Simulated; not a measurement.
System: atomic fermium (Fm), configuration [Rn] 5f12 7s2 (high spin). It is put inside a hard spherical wall of varying radius. All numbers are computed, not measured: scalar-relativistic Kohn-Sham, r2SCAN, spin-polarised, spherical densities, finite nucleus (the in-house radial solver). Wanted, and plotted below: the outer orbital energies (spin up), on a scale that is linear within ±10 eV and logarithmic beyond.

The levels rise as the wall closes in: 6d↑ goes from −0.348 eV at 20 bohr to 107.1 eV at 2 bohr and passes zero between 20 and 8 bohr. On compression 6d↑ drops below 7p↑ between 20 and 8 bohr and 6d↑ drops below 7s↑ between 5 and 3 bohr; in each crossing pair the level of higher l rises less. The fastest to rise is 7p↑ (by 254.5 eV), the slowest 6s↑ (by 63.2 eV): the wall presses hardest on the most extended orbitals.

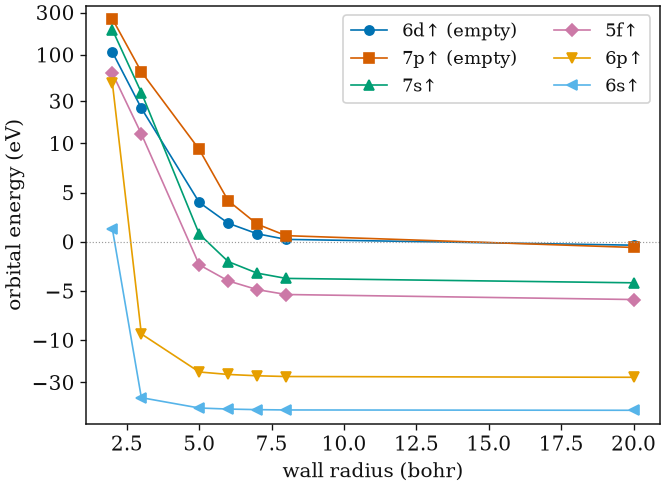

Run times: 7 timed runs behind this took 0.26 to 0.46 s of wall time each (median 0.29 s), on one thread (processor not recorded).
